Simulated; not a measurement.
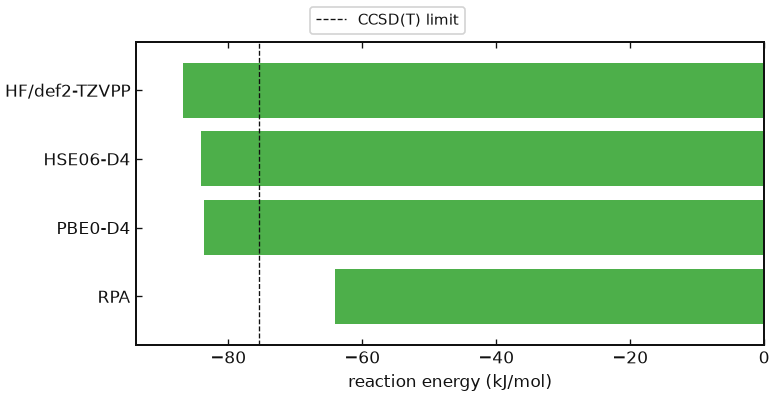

Electronic reaction energy of CH₄ClFO₂Sn (C[O][Sn]([OH])([F])[Cl]) + HBr (Br) → SnHOBrClF ([OH][Sn]([F])([Cl])[Br]) + CH₄O (CO) (SMILES in brackets) at several levels (functionals in def2-TZVPP unless a basis is named), isolated molecules at PBE0-D4 triple-zeta geometries, minima by their frequencies, no zero-point or thermal terms. The line is frozen-core CCSD(T) at the basis limit (MP2 extrapolated from triple and quadruple zeta, plus CCSD(T) less MP2 in a smaller set). RPA holds a correlation term that converges slowly with the basis, so part of the distance to the limit is basis error. Core potentials past Kr. The limit lies 5.9 kJ/mol from CCSD(T)/def2-TZVPP, so the line itself is uncertain by a part of that.

> What range do the values span, the line included?

From −86.8 kJ/mol (HF/def2-TZVPP) to −64.0 kJ/mol (RPA).

> What do zero-point energy and temperature add?

Zero-point change 11.4 kJ/mol; at 298.15 K and 1 bar the CCSD(T) limit plus thermal terms gives an enthalpy of reaction of −65.7 and a free energy of −70.5 kJ/mol (harmonic PBE0-D4 modes, ideal gas).

Known limits of this run: no scalar relativity up to krypton; outer-core shells are correlated without core-valence functions, which makes the correlated values less sure; spin-orbit coupling is left out, and with Sn it can shift these values; one conformer of each flexible molecule.
